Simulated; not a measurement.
```yaml
atoms:
  - { symbol: N, position_ang: [-0.5305, 0.7561, -0.0294] }
  - { symbol: B, position_ang: [0.0419, -0.5147, -0.2913] }
  - { symbol: O, position_ang: [1.1163, -1.0597, 0.3676] }
  - { symbol: F, position_ang: [-0.5000, -1.2715, -1.2689] }
  - { symbol: H, position_ang: [-1.3298, 1.0913, -0.5645] }
  - { symbol: H, position_ang: [-0.2085, 1.4090, 0.6810] }
  - { symbol: H, position_ang: [1.4718, -0.4785, 1.0597] }
```

Method: RKS PBE-D4/def2-SVP.

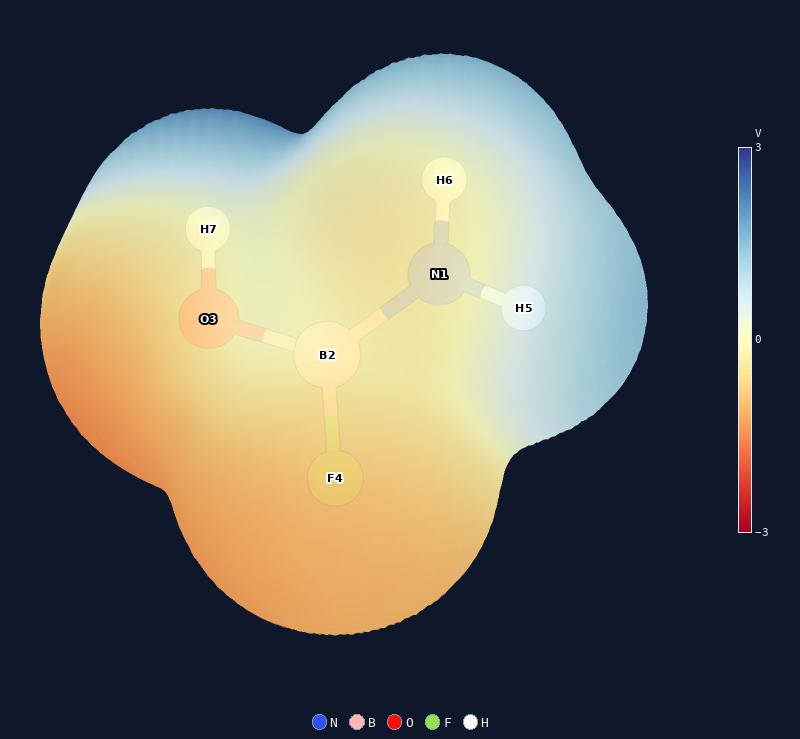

BFH3NO. The electrostatic potential painted on the density surface at 0.001 e/bohr³, seen at a tilt; the colour scale runs from red (negative) to blue (positive).

### Which sites attract a positive test charge, and which a negative one?

A positive charge is drawn to the negative regions and a negative charge to the positive ones. The most negative region (about −1.5 V, or −35 kcal/mol for a unit charge) lies over O3, the most positive (about +2.2 V, or +51 kcal/mol for a unit charge) over H7. O3 is a likely acceptor of a hydrogen bond.

Time and hardware: the PBE-D4/def2-SVP relaxation behind this (7 atoms in its input) needed 13 s on one thread (processor not recorded). The command was `dft run input.yaml --threads 1 --pin off --max-ram 2048MiB --backend cpu --events-out ev --progress --plain --runs-dir out`. The program was a development build.
